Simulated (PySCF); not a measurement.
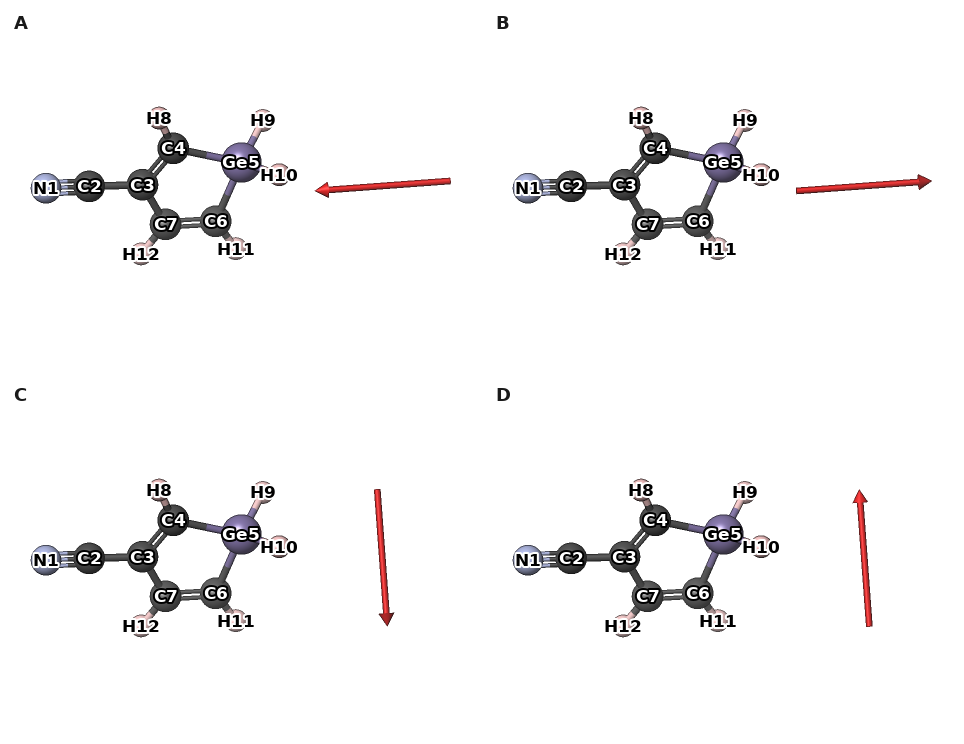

The same molecule four times, each with an arrow. The geometry was computed by an optimisation with PBE0-D3(BJ)/def2-SVP. No frequency run is at hand to confirm it as a minimum. Method: PBE0/pcSseg-1 in dimethylsulfoxide (IEF-PCM) (PySCF 2.14.0).

Which arrow points along the dipole moment, from the negative to the positive end?

B. The dipole moment is 5.66 D; it points from the side of N1 to the side of H9, H10 (the outermost atoms at the two ends).

Timing: the PBE0/pcSseg-1 NMR shielding run behind this (12 atoms in its input) took 38 s on one thread (processor not recorded).
